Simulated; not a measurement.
## Single-point calculation, with input and output: NaGdS$_{2}$

System: NaGdS$_{2}$ (R-3m, 4 atoms in the cell).
Method: DFT PBE+U, scalar-relativistic, plane waves, PAW, Ueff = 7 eV on Gd f, spin-polarised.

The structure was built on a prototype by a generator; it need not be a known phase. It belongs to a series of runs on one base structure; here: band edges sought over the zone. Figures and captions count atoms from 1; the log counts them from 0 in places.

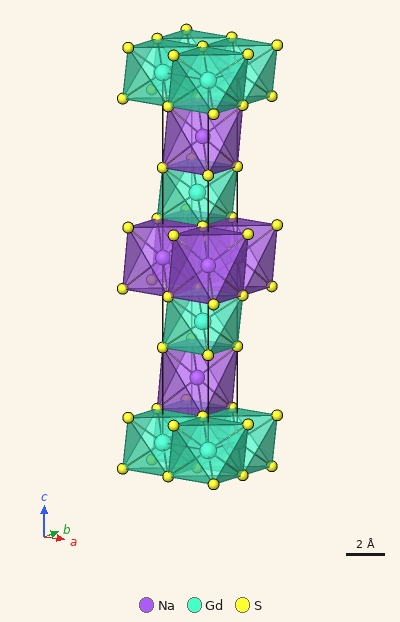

Fig. 1: The structure as given in the input (polyhedral view of the cell 3 times as large as that of the calculation, set on its symmetry axes, seen slightly off an axis; polyhedra are completed across the faces of the cell). An atom can appear more than once, as a periodic image.

The input
```yaml
crystal:
  lattice:
    - [2.0188401237, 1.1655778889, 6.6921801338]
    - [-2.0188401237, 1.1655778889, 6.6921801338]
    - [0.0, -2.3311557778, 6.6921801338]
  atoms:
    - { symbol: Na, position: [0.5, 0.5, 0.5] }
    - { symbol: Gd, position: [0.0, 0.0, 0.0], spin: 7.69 }
    - { symbol: S, position: [0.2570081847, 0.2570081847, 0.2570081847] }
    - { symbol: S, position: [0.7429918153, 0.7429918153, 0.7429918153] }
basis:
  ecutwfc: 420
  xc_grid: 2
kpoints:
  mp_grid: { grid: [9, 9, 9] }
  band_path: { path: [VBM, CBM], npoints: 2 }
hamiltonian:
  xc: pbe
  hubbard: { sites: [{ species: Gd, l: f, u_eff: 7.0 }] }
scf:
  occupations: { method: gaussian, width: 0.02 }
  lower_state_search: "off"
output:
  forces: true
  stress: true
  eigenvalues: true
  populations: true
  hubbard: { sites: [{ species: Gd, l: f }] }
magnetization:
  spin_polarized: true
checkpoint:
  read: start.run
  write: ck
  compress: false
  write_wavefunctions: false
  write_every: 100000
```

Machine: 8 threads of Arm Neoverse V2, 24 GiB of memory available, shared host.

Command:
```bash
dft run input.yaml --threads 8 --pin off --max-ram 14336MiB --backend cpu --events-out ev --progress --plain --runs-dir out
```

The program's output
```
Warning: checkpoint.read: basis.fft_grid_basis: the saved state records [[1, -1, 0], [0, 1, 0], [0, -1, 1]]; without it this run's FFT boxes would lie on [[1, 0, -1], [0, 1, -1], [0, 0, 1]]; this run lays them on the saved basis, on which the saved density and orbitals are stored
Na: projections on atomic orbitals take those of the free atom [He] 2s2 2p6 3s1, of charge +0.00 (hamiltonian.pseudopotentials.projection_atoms); the dataset's partial waves leave at most 1.8e-8 of an orbital's norm unspanned inside its sphere
Gd: projections on atomic orbitals take those of the free atom [Kr 4d10] 4f7 5s2 5p6 5d1 6s2, of charge +0.00 (hamiltonian.pseudopotentials.projection_atoms); the dataset's partial waves leave at most 2.5e-4 of an orbital's norm unspanned inside its sphere
S: projections on atomic orbitals take those of the free atom [Ne] 3s2 3p4, of charge +0.00 (hamiltonian.pseudopotentials.projection_atoms); the dataset's partial waves leave at most 1.6e-7 of an orbital's norm unspanned inside its sphere
Engine: dft, aarch64-unknown-linux-gnu
Pseudopotentials: kind: paw
Pseudopotential: Na, paw, valence charge 9, recommended cutoff 420 eV (normal), Na.paw
Pseudopotential: Gd, paw, valence charge 18, recommended cutoff 420 eV (normal), Gd.paw
Pseudopotential: S, paw, valence charge 6, recommended cutoff 420 eV (normal), S.paw
Functional definition: PBE
  parameter kappa = 0.804
  parameter beta = 0.06672455060314922
  exchange = pbe_x(kappa = kappa, mu = beta*pi^2/3)
  correlation = pbe_c(beta = beta)
Crystal: 4 atoms, lattice volume = 94.485 Å³
Basis set: ecut = 420 eV, 1865 PW (Γ), FFT grids on a1−a2, a2, −a2+a3, exchange–correlation on 54×96×54 points (8 copies of the dense FFT grid, shifted against one another)
Bands: 29, of which v1, the nominal top of the filled ones, is band 20 counted from 1 (19 counted from 0)
Symmetry: 12 space group operations
Space group: R-3m (ITA 166), of the structure as read, at distance tolerance 4.6e-5 Å
Magnetic group: BNS 166.97 (UNI 1327), of the structure as read, at distance tolerance 4.6e-5 Å
k-points: 85 of 729
Non-local potential: Na, projectors of the file, l = 0: 3, l = 1: 2, l = 2: 1
Non-local potential: Gd, projectors of the file, l = 0: 3, l = 1: 2, l = 2: 2, l = 3: 3
Non-local potential: S, projectors of the file, l = 0: 2, l = 1: 2, l = 2: 2
PAW form: soft (Blöchl's): semilocal exchange-correlation on the pseudo side does not see the compensation charge
PAW one-centre angular grid: Na, 110 points (default); XC on 64 Gauss nodes
PAW one-centre angular grid: Gd, 590 points (default); XC on 64 Gauss nodes
PAW one-centre angular grid: S, 110 points (default); XC on 64 Gauss nodes
Initial density: read from a saved state, or passed on in memory by an earlier SCF of this step, an earlier step, the calling program or the single point that the run made first
Starting moments: Σ|m| = 7.69 μB on 1 of 4 sites; this step starts from the density that it was given
Initial wavefunctions: pseudopotential atomic-orbital guess
Functional: x = pbe(κ = 0.804, μ = 0.2195149727645171), c = pbe(β = 0.06672455060314922)
iter 1 solved again at ethr=6.08e-9 eV; its pass at ethr=3.10e-3 eV (dr2=2.37e-6 eV) is discarded
SCF iter   1: F=—  HF=-12629.948447 eV  |F-HF|=—  |Δ(HF+E_count)|=         —  Δρ=1.11e-7 (↑1.11e-7 ↓7.88e-8)  dr2=4.95e-11  dr2_m=1.61e-12  M=7.000 μB ∫|m|=7.199 μB  β_m=0.30  ethr=6.08e-9  ⟨swp⟩=4.0  Hψ=39399  notcnv=0
eigensolver tolerance schedule: the retry pair's looser diagonalisation over-reported the residual by 47879.65 of it (diagonalisation noise at 0.10 of the residual, at the tolerance the schedule requests for it); recorded, not acted on — ethr = c·dr2/N_el stays at c = 1.0e-1
preconditioner: auto → Resta (q_TF=auto, 2.354 Å⁻¹)  ε∞=3.1  [insulator: Δε(μ)=2.011 eV  Ē_g=15.633 eV  σ=0.020 eV  W_gap=1.00  n_scr=22 (ndim 8)  ℏωp=22.6 eV  f_vac=0.016  D(μ)=0.00/eV (n_scr^D=0)  ε∞_Penn≈3.1]
spin=Collinear: Resta preconditioning applied to the charge; magnetization (m = ρ↑ − ρ↓) channel mixes plain (no charge-response kernel on spin).
SCF iter   2: F=-12629.948447 eV  HF=-12629.948447 eV  |F-HF|=3.64e-12  |Δ(HF+E_count)|=  7.97e-10  Δρ=5.42e-8 (↑5.42e-8 ↓3.58e-8)  dr2=8.02e-12  dr2_m=5.11e-13  M=7.000 μB ∫|m|=7.199 μB  ethr=1.00e-12  ⟨swp⟩=5.9  Hψ=15413  notcnv=0
SCF 1 converged in 2 iterations: F = -12629.948447 eV  dr2 = 8.02e-12
  greatest PAW one-centre occupation: 0.999 electrons in one spin orbital (limit 2), on the Na atom at site 0 (counted from 0), in its partial waves of l = 0
NSCF: frozen V_eff on 32 k-points
NSCF: frozen V_eff on 32 k-points
NSCF: frozen V_eff on 32 k-points
NSCF: frozen V_eff on 32 k-points
NSCF: frozen V_eff on 32 k-points
NSCF: frozen V_eff on 2 k-points
NSCF: frozen V_eff on 9 k-points
NSCF: frozen V_eff on 15 k-points
NSCF: frozen V_eff on 14 k-points
NSCF: frozen V_eff on 8 k-points
NSCF: frozen V_eff on 2 k-points
NSCF: frozen V_eff on 3 k-points
SCF converged after 2 iterations
Magnetization: 7.0000 μB (23.0000 up, 16.0000 down)
Absolute magnetization: 7.1987 μB (∫|ρ↑−ρ↓|, with the PAW one-centre terms)
Spin contamination: 0.0112 ħ² per cell (⟨S²⟩ above its minimum at these occupations)
Per-site moments (μB) at R_I (Å): [(-0.002694257033284008, 1.2183743654346033), (6.989259936544736, 1.1507469733763915), (-0.0398181455385479, 1.1507469733763915), (-0.039818145538546706, 1.1507469733763918)]
Free energy (F): -12629.948447 eV
Harris-Foulkes:  -12629.948447 eV  (|F-HF|=3.64e-12)
Internal energy: -12629.948447 eV  (E = F + TS)
E sigma→0 (E₀):  -12629.948447 eV
Fermi energy:    7.317229 eV
--- Per-component energies (eV) ---
  E_band       = -312.434263
  E_kinetic    = 739.927230
  E_local      = -4041.880415  (includes V_loc(G=0)·N_el)
  E_nonlocal   = 456.881393
  E_hartree    = 1594.914666
  E_xc         = -469.552792
  E_vxc        = -481.772559  (∫ρ·V_xc dr)
  E_hubbard    = 0.115848  (on-site DFT+U / exact-exchange correction)
  E_vhub       = -24.366304  (the Hubbard potential's part of the band-sum identity)
  E_paw        = -7911.319379  (= ΣΔE_a)
  E_vpaw       = -151.052869  (= ΣTr[D̂ρ^β])
  E_aug_tail   = -0.000033  (compensation charges beyond the density's cutoff)
  E_ewald      = -2999.034966
  E_smearing   = -0.000000  (= −TS)
  E_closure    = 0.000000  (closes the sum)
  Σ components = -12629.948447   (vs F -12629.948447, Δ=0.00e0)
--- Forces (eV/Å), atoms counted from 1 ---
  atom   1  Na     0.00000000     0.00000000     0.00000000
  atom   2  Gd     0.00000000     0.00000000     0.00000000
  atom   3  S      0.00000000    -0.00000000     0.00352754
  atom   4  S     -0.00000000     0.00000000    -0.00352754
  max |Σ_I F_I| component: 4.63e-18 eV/Å
--- Stress (GPa, compression-positive) ---
        0.005783       0.000000       0.000000
        0.000000       0.005783      -0.000000
        0.000000      -0.000000      -0.013024
  P = ⅓ Tr σ = -0.0005 GPa (-0.005 kbar)
--- Band table (eV; the first three rows and the last of 170) ---
  k-point 0 ↑: bands = ["-44.2104", "-37.9429", "-16.1312", "-16.1245", "-16.1245", "-15.3687", "-15.2029", "-15.2029", "-5.1646", "-4.3124", "-1.1510", "-1.1510", "-1.1472", "-1.1179", "-1.1179", "-1.0832", "-1.0812", "3.0320", "4.5487", "4.5487", "6.2126", "6.3119", "6.3119", "9.4317", "9.4317", "9.9227", "10.0817", "11.6936", "11.8702"]
  k-point 1 ↑: bands = ["-44.2103", "-37.9418", "-16.1306", "-16.1262", "-16.1249", "-15.3622", "-15.2317", "-15.2088", "-5.0776", "-4.3332", "-1.1473", "-1.1469", "-1.1434", "-1.1216", "-1.1184", "-1.0872", "-1.0867", "3.1785", "4.4152", "4.5939", "5.7688", "6.1521", "6.2328", "9.3667", "9.6954", "10.0329", "10.5652", "11.3444", "11.8539"]
  k-point 2 ↑: bands = ["-44.2102", "-37.9389", "-16.1305", "-16.1290", "-16.1259", "-15.3461", "-15.3027", "-15.2236", "-4.8606", "-4.3763", "-1.1384", "-1.1370", "-1.1319", "-1.1298", "-1.1201", "-1.1013", "-1.0934", "3.5294", "4.2460", "4.6776", "4.7813", "5.8649", "6.0568", "9.1349", "10.2644", "10.3246", "11.0605", "11.9159", "12.1123"]
  k-point 84 ↓: bands = ["-44.2113", "-34.8526", "-16.1306", "-16.1272", "-16.1258", "-13.1739", "-12.9872", "-12.9530", "-4.9294", "-4.4093", "3.9918", "4.2001", "4.7775", "5.3287", "5.6484", "5.9164", "9.8908", "10.3734", "10.4428", "11.0584", "11.1030", "11.1187", "11.2164", "11.2342", "11.3034", "11.3224", "11.4331", "12.5589", "12.5635"]
Occupation matrices written to [file]
--- Löwdin populations: 4 sites ---
  site symbol       q [e]    m [muB]
     0     Na      8.3197    -0.0031
     1     Gd     17.3575     7.0957
     2      S      6.6169    -0.0488
     3      S      6.6169    -0.0488
  spilling = 0.002278 (of n_electrons = 39.000000)
--- Occupation matrices: 1 shell (run DFT+U table (all-electron-ortho-atomic); ε = 6.35e-7) ---
  Gd1 f_4F: site group D3d (-3m)
  Gd1 f_4F up     Tr n = 6.9973  λ = 0.999 0.999 1.000 1.000 1.000 1.000 1.000  [2× z(x2-y2) 0.38 (T1u 0.99) Eu(1.00) | y(3x2-y2) 0.60 (T1u 1.00) A2u(1.00) | x(x2-3y2) 1.00 (T2u 1.00) A1u(1.00) | 2× xz2 0.38 (T2u 0.99) Eu(1.00) | z3 0.60 (A2u 1.00) A2u(1.00)]
  Gd1 f_4F dn     Tr n = 0.0307  λ = 0.000 0.002 0.002 0.003 0.007 0.007 0.009  [z3 0.58 (A2u 1.00) A2u(1.00) | 2× xz2 0.43 (T2u 1.00) Eu(1.00) | x(x2-3y2) 1.00 (T2u 1.00) A1u(1.00) | 2× z(x2-y2) 0.43 (T1u 1.00) Eu(1.00) | y(3x2-y2) 0.58 (T1u 1.00) A2u(1.00)]
  Tr n, λ and their labels are of the run-group-symmetrised matrices; stabiliser: 12 of 24 elements of G0×{1,Θ} (closed), max defect 5.3e-15 at τ = 1.3e-7
```

File populations.tsv
```
# site	symbol	l	j	q_up	q_dn
# orbitals = lowdin
# n_electrons = 39.000000
# spilling = 0.002278
# projection_atom_Na: [He] 2s2 2p6 3s1
# projection_atom_Gd: [Kr 4d10] 4f7 5s2 5p6 5d1 6s2
# projection_atom_S: [Ne] 3s2 3p4
0	Na	0_2S	-	0.996720	0.996669
0	Na	0_3S	-	0.162378	0.165518
0	Na	1_2P	-	2.999228	2.999237
1	Gd	0_5S	-	0.988595	0.990733
1	Gd	0_6S	-	0.235684	0.221161
1	Gd	1_5P	-	2.996023	2.994083
1	Gd	2_5D	-	1.008479	0.886796
1	Gd	3_4F	-	6.997850	0.038120
2	S	0_3S	-	0.855393	0.856138
2	S	1_3P	-	2.428689	2.476728
3	S	0_3S	-	0.855393	0.856138
3	S	1_3P	-	2.428689	2.476728
```

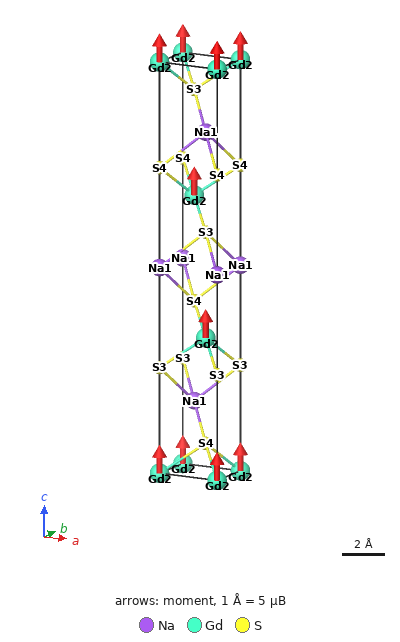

Fig. 2: Magnetic moments of the sites as red arrows (ball-and-stick view of the cell 3 times as large as that of the calculation, set on its symmetry axes, seen at an oblique angle; atoms are numbered from 1 in the order of the input); small moments hardly show. The run is collinear, so the axis drawn is arbitrary. Site moments: Gd2 (6.99 μB). They are counted near the atoms and needn't add up to the moment of the cell.

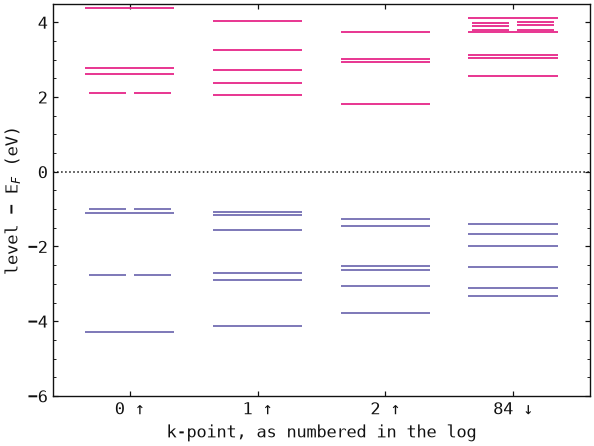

Fig. 3: Kohn–Sham levels near the Fermi level (dotted) at the few k-points that the log prints; levels within 0.02 eV of each other stand side by side. Among these points the highest filled and lowest empty levels are 2.82 eV apart; the gap on the full mesh, 2.01 eV, has an edge at a point that isn't printed.

Key numbers

| quantity | value |
| --- | --- |
| outcome | converged |
| space group (tolerance 0.01 Å) | R-3m (166) |
| electrons treated | 39 |
| free energy | −12629.9484 eV |
| Fermi energy | 7.317 eV |
| gap on the k-point mesh | 2.01 eV |
| gap on the band path | 1.98 eV |
| net moment of the cell | 7.00 μB |
| integrated absolute moment | 7.20 μB |
| pressure | 0.00 GPa |
| largest force (length of the vector) | 0.004 eV/Å |
| wall time | 6.2 s (CPU time 39 s) |
| peak memory | 0.84 GiB |

Remarks

The electronic state found may not be the lowest one. The program warns: the state was not tested for a lower one. DFT+U on an f shell has many self-consistent states, and spin–orbit coupling is left out here.
